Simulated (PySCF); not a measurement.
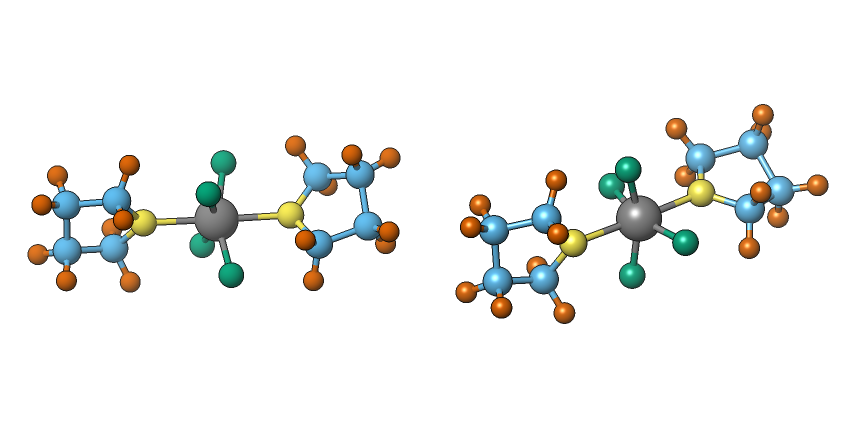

Simulated data, not a measurement (program: PySCF).

The same structure drawn twice, from different directions. Colours: titanium grey, oxygen yellow, carbon blue, hydrogen orange, fluorine teal.

Charge 0, singlet.

**What is the molecular formula?**

C₈H₁₆F₄O₂Ti, 31 atoms: 8 carbon, 16 hydrogen, 4 fluorine, 2 oxygen and 1 titanium.

**What is its SMILES?**

[F][Ti]([F])([F])([F])(<-[O]1CCCC1)<-[O]1CCCC1

**How many bonds of each kind are drawn?**

16 C–H, 6 C–C, 4 F–Ti, 4 C–O, 2 O–Ti.

Time and hardware: the PBE0-D3(BJ)/def2-SVP geometry optimisation behind this (31 atoms in its input) took 22 min of wall time on 2 threads of Intel Xeon 6975P-C, with a peak memory of 3.1 GiB. The host was shared with other jobs.
